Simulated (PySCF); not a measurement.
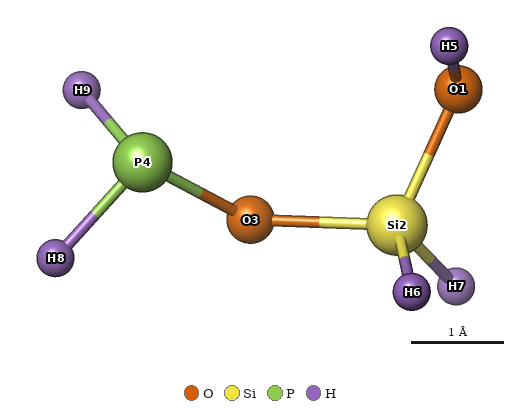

*The structure (ball-and-stick view, seen at an oblique angle; atoms are numbered from 1 in the order of the input).*

Bond lengths as drawn: H–O 0.96 Å, H–P 1.42 Å, H–Si 1.47 to 1.49 Å, O–P 1.65 Å and O–Si 1.64 to 1.65 Å.

# SiPH₅O₂: single-point calculation

The run: single-point calculation of SiPH₅O₂, multiplicity 3. Method and program: HF/STO-3G, UHF (PySCF 2.14.0).

The geometry is that of the parent species in another charge or spin state. The geometry comes from this level: PBE0-D4/def2-TZVP.

## Input (run.py)
```python
from pyscf import gto

molecule = gto.M(
    atom=[
    ('O', (-0.307900, 1.144300, -1.642900)),
    ('Si', (0.817700, 0.562000, -0.606400)),
    ('O', (0.302400, -0.778100, 0.201800)),
    ('P', (-0.942200, -0.834900, 1.277600)),
    ('H', (-0.998700, 1.706900, -1.290600)),
    ('H', (1.170600, 1.605300, 0.391300)),
    ('H', (1.964500, 0.123500, -1.421100)),
    ('H', (-0.305900, -1.590900, 2.302600)),
    ('H', (-1.612000, -1.984300, 0.770600)),
],
    verbose=4,
    basis='sto-3g',
    spin=2,
    max_memory=1860,
)

mf = molecule.UHF()
mf.conv_tol = 1e-10
mf.kernel()
if not mf.converged:
    mf = mf.newton().run(mf.mo_coeff, mf.mo_occ)

e_tot = mf.e_tot
print('E = %.10f Eh' % e_tot)
```

Hardware: 1 thread of Arm Neoverse V1, 112 GiB of memory available, shared host.

Launched with:
```bash
OMP_NUM_THREADS=1 python run.py
```

## Log
```
PySCF version 2.14.0

[INPUT] num. atoms = 9
[INPUT] num. electrons = 50
[INPUT] charge = 0
[INPUT] spin (= nelec alpha-beta = 2S) = 2
[INPUT] symmetry False subgroup None
[INPUT] Mole.unit = angstrom
[INPUT] Symbol           X                Y                Z      unit          X                Y                Z       unit  Magmom
[INPUT]  1 O     -0.307900000000   1.144300000000  -1.642900000000 AA   -0.581846673754   2.162413604340  -3.104631050048 Bohr   0.0
[INPUT]  2 Si     0.817700000000   0.562000000000  -0.606400000000 AA    1.545229052057   1.062026082006  -1.145929921936 Bohr   0.0
[INPUT]  3 O      0.302400000000  -0.778100000000   0.201800000000 AA    0.571453180068  -1.470395897524   0.381346731937 Bohr   0.0
[INPUT]  4 P     -0.942200000000  -0.834900000000   1.277600000000 AA   -1.780499954565  -1.577732341399   2.414314096744 Bohr   0.0
[INPUT]  5 H     -0.998700000000   1.706900000000  -1.290600000000 AA   -1.887269480603   3.225573522020  -2.438880536364 Bohr   0.0
[INPUT]  6 H      1.170600000000   1.605300000000   0.391300000000 AA    2.212113401416   3.033577347764   0.739449832542 Bohr   0.0
[INPUT]  7 H      1.964500000000   0.123500000000  -1.421100000000 AA    3.712366971708   0.233381176384  -2.685489795619 Bohr   0.0
[INPUT]  8 H     -0.305900000000  -1.590900000000   2.302600000000 AA   -0.578067221504  -3.006365291571   4.351283374424 Bohr   0.0
[INPUT]  9 H     -1.612000000000  -1.984300000000   0.770600000000 AA   -3.046238512799  -3.749783548974   1.456222951590 Bohr   0.0

nuclear repulsion = 233.152845668548
number of shells = 21
number of NR pGTOs = 99
number of NR cGTOs = 33
basis = sto-3g
ecp = {}

******** <class 'pyscf.scf.uhf.UHF'> ********
method = UHF
initial guess = minao
damping factor = 0
level_shift factor = 0
DIIS = <class 'pyscf.scf.diis.CDIIS'>
diis_start_cycle = 1
diis_space = 8
diis_damp = 0
SCF conv_tol = 1e-10
SCF conv_tol_grad = None
SCF max_cycles = 50
direct_scf = True
direct_scf_tol = 1e-13
number electrons alpha = 26  beta = 24
Set gradient conv threshold to 1e-05
init E= -773.088289519016
  alpha nocc = 26  HOMO = 0.165334061760057  LUMO = 0.262389153242273
  beta  nocc = 24  HOMO = -0.377905873786528  LUMO = -0.262033343863929

WARN: HOMO 0.165334061760057 >= LUMO -0.262033343863929

cycle= 1 E= -772.628230927461  delta_E= 0.46  |g|= 0.464  |ddm|= 3.04
  alpha nocc = 26  HOMO = 0.134169051877019  LUMO = 0.516925193996054
  beta  nocc = 24  HOMO = -0.0955655399211822  LUMO = 0.113115819829607

WARN: HOMO 0.134169051877019 >= LUMO 0.113115819829607

cycle= 2 E= -772.805784352698  delta_E= -0.178  |g|= 0.217  |ddm|= 1.24
  alpha nocc = 26  HOMO = 0.0403814061600507  LUMO = 0.505070613848613
  beta  nocc = 24  HOMO = -0.276974522564644  LUMO = 0.109531675729786
  HOMO = 0.0403814061601  LUMO = 0.10953167573  gap/eV = 1.88167
cycle= 3 E= -772.842069866394  delta_E= -0.0363  |g|= 0.0566  |ddm|= 0.395
  alpha nocc = 26  HOMO = 0.0282222738011234  LUMO = 0.510310055893503
  beta  nocc = 24  HOMO = -0.282017521334115  LUMO = 0.140972748554218
  HOMO = 0.0282222738011  LUMO = 0.140972748554  gap/eV = 3.06810
cycle= 4 E= -772.850260529206  delta_E= -0.00819  |g|= 0.0368  |ddm|= 0.222
  alpha nocc = 26  HOMO = 0.0183051768531713  LUMO = 0.507184340039885
  beta  nocc = 24  HOMO = -0.284609052869563  LUMO = 0.153013489907363
  HOMO = 0.0183051768532  LUMO = 0.153013489907  gap/eV = 3.66560
cycle= 5 E= -772.854571402772  delta_E= -0.00431  |g|= 0.0229  |ddm|= 0.167
  alpha nocc = 26  HOMO = 0.0210428325392839  LUMO = 0.505964834780387
  beta  nocc = 24  HOMO = -0.282627976575907  LUMO = 0.167201415383593
  HOMO = 0.0210428325393  LUMO = 0.167201415384  gap/eV = 3.97718
cycle= 6 E= -772.857431473945  delta_E= -0.00286  |g|= 0.0112  |ddm|= 0.175
  alpha nocc = 26  HOMO = 0.0190580810283478  LUMO = 0.509737797350934
  beta  nocc = 24  HOMO = -0.284863596261333  LUMO = 0.172612223420805
  HOMO = 0.0190580810283  LUMO = 0.172612223421  gap/eV = 4.17842
cycle= 7 E= -772.858189533381  delta_E= -0.000758  |g|= 0.00593  |ddm|= 0.101
  alpha nocc = 26  HOMO = 0.0204669436474774  LUMO = 0.509537665684244
  beta  nocc = 24  HOMO = -0.284193318367657  LUMO = 0.172802356375127
  HOMO = 0.0204669436475  LUMO = 0.172802356375  gap/eV = 4.14526
cycle= 8 E= -772.8584158011  delta_E= -0.000226  |g|= 0.00401  |ddm|= 0.0546
  alpha nocc = 26  HOMO = 0.021213734720278  LUMO = 0.510439949508532
  beta  nocc = 24  HOMO = -0.283699132351191  LUMO = 0.174095602874195
  HOMO = 0.0212137347203  LUMO = 0.174095602874  gap/eV = 4.16013
cycle= 9 E= -772.858544201706  delta_E= -0.000128  |g|= 0.00219  |ddm|= 0.0536
  alpha nocc = 26  HOMO = 0.0213894522669792  LUMO = 0.51057050117732
  beta  nocc = 24  HOMO = -0.283736565156509  LUMO = 0.174218887591378
  HOMO = 0.021389452267  LUMO = 0.174218887591  gap/eV = 4.15870
cycle= 10 E= -772.85858340848  delta_E= -3.92e-05  |g|= 0.00091  |ddm|= 0.0363
  alpha nocc = 26  HOMO = 0.0215772590980499  LUMO = 0.510755647542136
  beta  nocc = 24  HOMO = -0.28363878777199  LUMO = 0.174519055726505
  HOMO = 0.021577259098  LUMO = 0.174519055727  gap/eV = 4.16176
cycle= 11 E= -772.85858808796  delta_E= -4.68e-06  |g|= 0.000642  |ddm|= 0.00718
  alpha nocc = 26  HOMO = 0.0216075298686758  LUMO = 0.5107984558434
  beta  nocc = 24  HOMO = -0.283512479009712  LUMO = 0.174500259682782
  HOMO = 0.0216075298687  LUMO = 0.174500259683  gap/eV = 4.16042
cycle= 12 E= -772.858590615798  delta_E= -2.53e-06  |g|= 0.000555  |ddm|= 0.00364
  alpha nocc = 26  HOMO = 0.0216581173286041  LUMO = 0.510870361914702
  beta  nocc = 24  HOMO = -0.283415749492238  LUMO = 0.174619740282381
  HOMO = 0.0216581173286  LUMO = 0.174619740282  gap/eV = 4.16230
cycle= 13 E= -772.858594453714  delta_E= -3.84e-06  |g|= 0.00046  |ddm|= 0.00639
  alpha nocc = 26  HOMO = 0.0216568568199176  LUMO = 0.510882092253012
  beta  nocc = 24  HOMO = -0.28319539408838  LUMO = 0.174590596277117
  HOMO = 0.0216568568199  LUMO = 0.174590596277  gap/eV = 4.16154
cycle= 14 E= -772.858598337595  delta_E= -3.88e-06  |g|= 0.000331  |ddm|= 0.00832
  alpha nocc = 26  HOMO = 0.0216471002579428  LUMO = 0.510942586281616
  beta  nocc = 24  HOMO = -0.283042636848226  LUMO = 0.174782379536658
  HOMO = 0.0216471002579  LUMO = 0.174782379537  gap/eV = 4.16702
cycle= 15 E= -772.858601566439  delta_E= -3.23e-06  |g|= 0.000135  |ddm|= 0.0135
  alpha nocc = 26  HOMO = 0.0216681467674079  LUMO = 0.510926964882228
  beta  nocc = 24  HOMO = -0.282949283051084  LUMO = 0.174685317532883
  HOMO = 0.0216681467674  LUMO = 0.174685317533  gap/eV = 4.16381
cycle= 16 E= -772.858601847749  delta_E= -2.81e-07  |g|= 4.53e-05  |ddm|= 0.00406
  alpha nocc = 26  HOMO = 0.0216649314153208  LUMO = 0.51090726236769
  beta  nocc = 24  HOMO = -0.282957621937842  LUMO = 0.174673295086427
  HOMO = 0.0216649314153  LUMO = 0.174673295086  gap/eV = 4.16357
cycle= 17 E= -772.858601861679  delta_E= -1.39e-08  |g|= 1.29e-05  |ddm|= 0.000856
  alpha nocc = 26  HOMO = 0.0216667484207091  LUMO = 0.510906273923418
  beta  nocc = 24  HOMO = -0.282955161971435  LUMO = 0.174680677372294
  HOMO = 0.0216667484207  LUMO = 0.174680677372  gap/eV = 4.16372
cycle= 18 E= -772.85860186226  delta_E= -5.81e-10  |g|= 5.44e-06  |ddm|= 0.000122
  alpha nocc = 26  HOMO = 0.0216664404330753  LUMO = 0.510906192101433
  beta  nocc = 24  HOMO = -0.282956104753558  LUMO = 0.17467990615575
  HOMO = 0.0216664404331  LUMO = 0.174679906156  gap/eV = 4.16371
cycle= 19 E= -772.858601862334  delta_E= -7.38e-11  |g|= 1.91e-06  |ddm|= 5.41e-05
  alpha nocc = 26  HOMO = 0.0216666510061806  LUMO = 0.51090614943236
  beta  nocc = 24  HOMO = -0.282955956531392  LUMO = 0.174680387585563
  HOMO = 0.0216666510062  LUMO = 0.174680387586  gap/eV = 4.16372
```

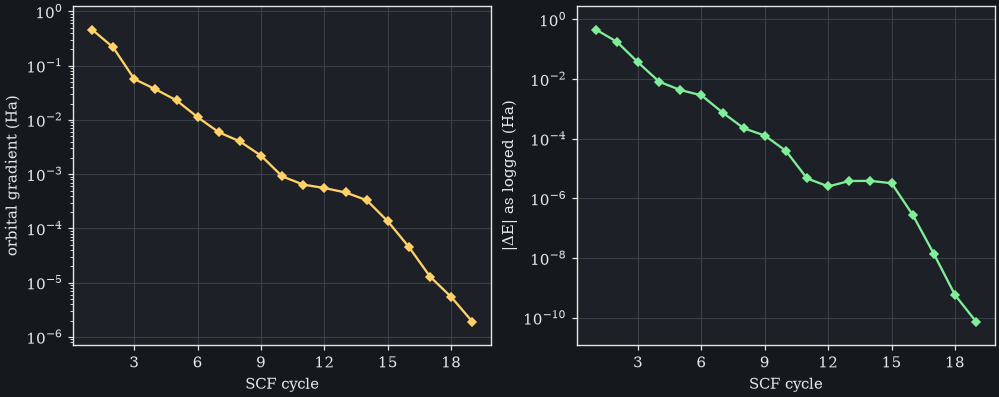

*Convergence of the self-consistent field: orbital gradient and size of the energy change against the SCF cycle.*

The residual falls at every step.

```
Extra cycle  E= -772.858601862342  delta_E= -7.96e-12  |g|= 1.31e-06  |ddm|= 6.55e-06
converged SCF energy = -772.858601862342  <S^2> = 2.0080452  2S+1 = 3.0053587
E = -772.8586018623 Eh
```

## Summary

```json
{"quantity": "outcome", "value": "converged"}
{"quantity": "total energy", "value": "−772.858602 hartree"}
{"quantity": "basis functions", "value": "33"}
{"quantity": "⟨S²⟩", "value": "2.008"}
{"quantity": "dipole moment", "value": "1.09 D"}
{"quantity": "wall time", "value": "1.1 s"}
{"quantity": "peak memory", "value": "0.12 GiB"}
```

## Remarks

Further notes kept with the run: the logged alpha LUMO, the gap or both are in doubt.
